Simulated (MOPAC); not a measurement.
**C6H4F2 (1,3-difluorobenzene) at PM6**

Aim: the vertical ionisation energy of C6H4F2 (1,3-difluorobenzene) at PM6, from 2 runs. 

Program for the calculation: MOPAC 23.2.5.

6 further runs of the same task are left out: 6 set aside as unsound or not needed.

### Step 1. Starting point

The species is C6H4F2 (12 atoms), meant as a singlet with charge 0. SMILES: `Fc1cccc(F)c1`. Geometry: optimised at PM6.

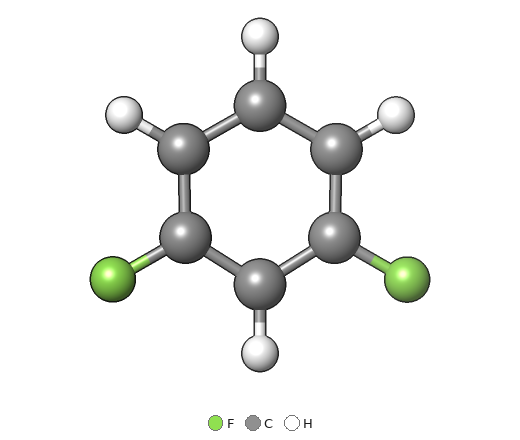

The structure, seen from a chosen angle (fluorine green, carbon grey, hydrogen white).

### Step 2. Vibrational wavenumbers at PM6

job.mop

```
PM6 THERMO(200,600,200) FORCE AUX(PRECISION=6) THREADS=1
C6H4F2

F      0.630817 +1    -1.607759 +1     2.062198 +1
C      0.322732 +1    -0.808756 +1     1.041601 +1
C      1.315437 +1     0.035333 +1     0.532821 +1
C      0.986284 +1     0.871910 +1    -0.538809 +1
C     -0.300505 +1     0.865045 +1    -1.087188 +1
C     -1.249803 +1    -0.001304 +1    -0.534850 +1
F     -2.477009 +1    -0.011938 +1    -1.053305 +1
C     -0.978762 +1    -0.858796 +1     0.534904 +1
H      2.318298 +1     0.043637 +1     0.956947 +1
H      1.744225 +1     1.539456 +1    -0.952951 +1
H     -0.552839 +1     1.517800 +1    -1.921412 +1
H     -1.735222 +1    -1.524984 +1     0.948240 +1
```

Run with:

```bash
mopac job.mop
```

job.out:

```text
MOPAC v23.2.5
PM6 CALCULATION RESULTS
[...]
           Empirical Formula: C6 H4 F2  =    12 atoms
      MOLECULAR POINT GROUP   :   C2v
[...]
 DIPOLE           X         Y         Z       TOTAL
 POINT-CHG.     0.986     1.723    -0.000     1.986
 HYBRID        -0.201    -0.352    -0.000     0.405
 SUM            0.785     1.371    -0.000     1.580
          GRADIENT NORM =   0.01459
[...]
          ZERO POINT ENERGY      50.087 KCAL/MOL
[...]
 FREQUENCY           204.31         C  6 -- C  8         +28.2% (154.0%)      0.0%
[...]
 FREQUENCY           210.24         C  4 -- C  5         +19.6% (137.0%)      0.0%
[...]
 FREQUENCY          2742.12         C  4 -- H 10         +82.6% ( 92.0%)    100.0%
[...]
 FREQUENCY          2754.69         C  8 -- H 12         +83.6% ( 92.5%)    100.0%
[...]
 FREQUENCY          2756.14         C  5 -- H 11         +48.9% ( 70.7%)    100.0%
[...]
 FREQUENCY          2765.26         C  5 -- H 11         +34.8% ( 59.5%)    100.0%
[...]
   TEMP. (K)   PARTITION FUNCTION   H.O.F.    ENTHALPY  HEAT CAPACITY ENTROPY
                                   KCAL/MOL   CAL/MOLE    CAL/K/MOL  CAL/K/MOL
 298.00  VIB.     0.6459D+01                  2089.8184    17.4548    10.7199
         ROT.     0.1550D+06                   888.2803     2.9808    26.7297
         INT.     0.1001D+07                  2978.0987    20.4356    37.4496
         TRA.     0.1178D+28                  1480.4672     4.9680    40.1088
         TOT.                      -72.463    4458.5658    25.4036    77.5584
 200.00  VIB.     0.2270D+01                   734.5626    10.1769     5.3015
         ROT.     0.8520D+05                   596.1613     2.9808    25.5411
[...]
           FORCE CONSTANT IN CARTESIAN COORDINATES (Millidynes/A)
    ATOM   CHEMICAL       X               Y               Z
   NUMBER   SYMBOL  FORCE CONSTANT  FORCE CONSTANT  FORCE CONSTANT
      1       F        7.535696        0.853657        0.293589
      2       C       11.552886       10.753479        2.129706
      3       C       10.091922        9.723808        2.129030
      4       C       10.076306        9.662968        2.271097
      5       C        9.688075       10.127655        2.129030
      6       C       11.003695       11.302669        2.129706
      7       F        2.569891        5.819462        0.293589
      8       C       10.130534        9.961862        2.077276
      9       H        1.698850        3.387294        0.357442
     10       H        1.672570        3.379324        0.374556
[...]
 * JOB ENDED NORMALLY *
[...]
```

It took 0.16 s on 1 thread of AMD EPYC 9R45 (Zen 5), shared host.

### Step 3. The doublet cation: a single-point energy at PM6

run.mop

```
DISP UHF DOUBLET CHARGE=1 1SCF PM6 AUX(PRECISION=9) THREADS=1
job C6H4F2

F      0.630817 1    -1.607759 1     2.062198 1
C      0.322732 1    -0.808756 1     1.041601 1
C      1.315437 1     0.035333 1     0.532821 1
C      0.986284 1     0.871910 1    -0.538809 1
C     -0.300505 1     0.865045 1    -1.087188 1
C     -1.249803 1    -0.001304 1    -0.534850 1
F     -2.477009 1    -0.011938 1    -1.053305 1
C     -0.978762 1    -0.858796 1     0.534904 1
H      2.318298 1     0.043637 1     0.956947 1
H      1.744225 1     1.539456 1    -0.952951 1
H     -0.552839 1     1.517800 1    -1.921412 1
H     -1.735222 1    -1.524984 1     0.948240 1
```

Run with:

```bash
mopac run.mop
```

run.out:

```text
MOPAC v23.2.5
PM6 CALCULATION RESULTS
[...]
           Empirical Formula: C6 H4 F2  =    12 atoms
      MOLECULAR POINT GROUP   :   C2v
[...]
     SCF FIELD WAS ACHIEVED
[...]
                              SUM =        149.75806 KCAL/MOL = FINAL HEAT OF FORMATION
          TOTAL ENERGY            =      -1721.15703 EV
          ELECTRONIC ENERGY       =      -5960.30281 EV
          CORE-CORE REPULSION     =       4239.14578 EV
          COSMO AREA              =        134.81 SQUARE ANGSTROMS
          COSMO VOLUME            =        125.56 CUBIC ANGSTROMS
          IONIZATION POTENTIAL    =         16.157547 EV
          ALPHA SOMO LUMO (EV)    =        -16.158 -6.829
          BETA  SOMO LUMO (EV)    =        -16.355 -9.201
          NO. OF ALPHA ELECTRONS  =         21
          NO. OF BETA  ELECTRONS  =         20
          MOLECULAR WEIGHT        =        114.0944         POINT GROUP:  C2v
[...]
                             CARTESIAN COORDINATES
   1    F        0.630817000    -1.607759000     2.062198000
   2    C        0.322732000    -0.808756000     1.041601000
   3    C        1.315437000     0.035333000     0.532821000
   4    C        0.986284000     0.871910000    -0.538809000
   5    C       -0.300505000     0.865045000    -1.087188000
   6    C       -1.249803000    -0.001304000    -0.534850000
   7    F       -2.477009000    -0.011938000    -1.053305000
   8    C       -0.978762000    -0.858796000     0.534904000
   9    H        2.318298000     0.043637000     0.956947000
  10    H        1.744225000     1.539456000    -0.952951000
  11    H       -0.552839000     1.517800000    -1.921412000
  12    H       -1.735222000    -1.524984000     0.948240000
[...]
              NET ATOMIC CHARGES AND DIPOLE CONTRIBUTIONS
  ATOM NO.   TYPE          CHARGE      No. of ELECS.   s-Pop       p-Pop
    1          F          -0.033384        7.0334     1.97230     5.06108
    2          C           0.398444        3.6016     1.13679     2.46476
    3          C          -0.086412        4.0864     1.14096     2.94545
    4          C          -0.105323        4.1053     1.11547     2.98986
    5          C          -0.086410        4.0864     1.14096     2.94545
    6          C           0.398439        3.6016     1.13679     2.46477
    7          F          -0.033386        7.0334     1.97230     5.06108
    8          C          -0.396502        4.3965     1.12123     3.27527
    9          H           0.230831        0.7692     0.76917
   10          H           0.220918        0.7791     0.77908
   11          H           0.230832        0.7692     0.76917
   12          H           0.261953        0.7380     0.73805
 DIPOLE           X         Y         Z       TOTAL
 POINT-CHG.     2.444     2.152    -1.335     3.520
 HYBRID        -0.259    -0.228     0.141     0.373
 SUM            2.185     1.925    -1.194     3.147
[...]
                    (S**2)  =    0.827612
[...]
 * JOB ENDED NORMALLY *
[...]
```

Wall time 0.04 s (1 thread of AMD EPYC 9R45 (Zen 5), shared host).

### Step 4. What came out

At PM6:

| quantity | value |
| --- | --- |
| run 2, PM6: heat of formation | -72.5 kcal/mol |
| run 2, PM6: lowest harmonic wavenumber | 204 cm⁻¹ |
| run 2, PM6: highest harmonic wavenumber | 2765 cm⁻¹ |
| run 2, PM6: zero-point energy | 209.6 kJ/mol |
| doublet cation: total energy | -63.25135 Eh |
| doublet cation: HOMO energy (over α and β) | -16.16 eV |
| doublet cation: LUMO energy (over α and β) | -9.20 eV |
| doublet cation: heat of formation | 149.8 kcal/mol |
| doublet cation: ⟨S²⟩ | 0.828 |
| vertical ionisation energy (to the doublet cation) | 9.636 eV |

What this shows: The vertical ionisation energy comes to 9.64 eV (930 kJ/mol). All 30 modes (run 2, PM6) are real, so the shape is a minimum at this level.
